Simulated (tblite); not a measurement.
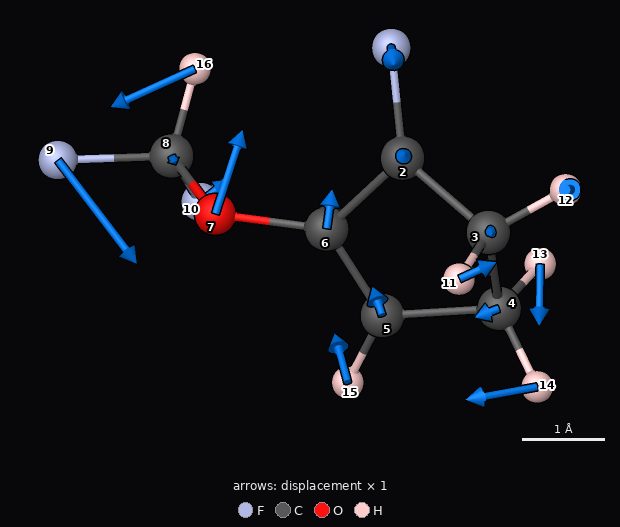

A relaxation of C₆H₆F₃O (charge +1). The starting structure is drawn; blue arrows show the displacements, at their true length. The two geometries are superimposed by the best rigid fit.

Style: ball-and-stick. Shown at a tilt.

These are results of GFN2-xTB geometry optimisation, gas phase in tblite, not measurements. 

**Atoms of which element are displaced furthest, and by how much?**

Fluorine: up to 1.63 Å, against 1.18 Å for hydrogen.

**Describe the change and its energy.**

The energy falls by 171.5 kJ/mol in 113 geometry steps. The largest move after the best rigid fit is that of an F atom, 1.63 Å. Largest moves by element: F 1.63 Å, H 1.18 Å, O 1.12 Å, C 0.52 Å. Some distances before and after: C–F 1.364 → 1.289 Å, C–C 1.319 → 1.384 Å, C–F 1.396 → 1.342 Å, C–O 1.398 → 1.347 Å. Bond angles that change, for instance: H–C–H 113.3° → 104.0°, C–C–O 129.5° → 121.7°, C–C–O 123.2° → 130.7°. Among other motions, torsion angles change about C–O by about 120°, C–O by about 95°, C–C by about 45°.

Timing: the GFN2-xTB geometry optimisation behind this (16 atoms in its input) needed 0.88 s of wall time on one thread of Intel Xeon Platinum 8375C, with a peak memory of 0.18 GiB. The host was shared, so the time is rough.
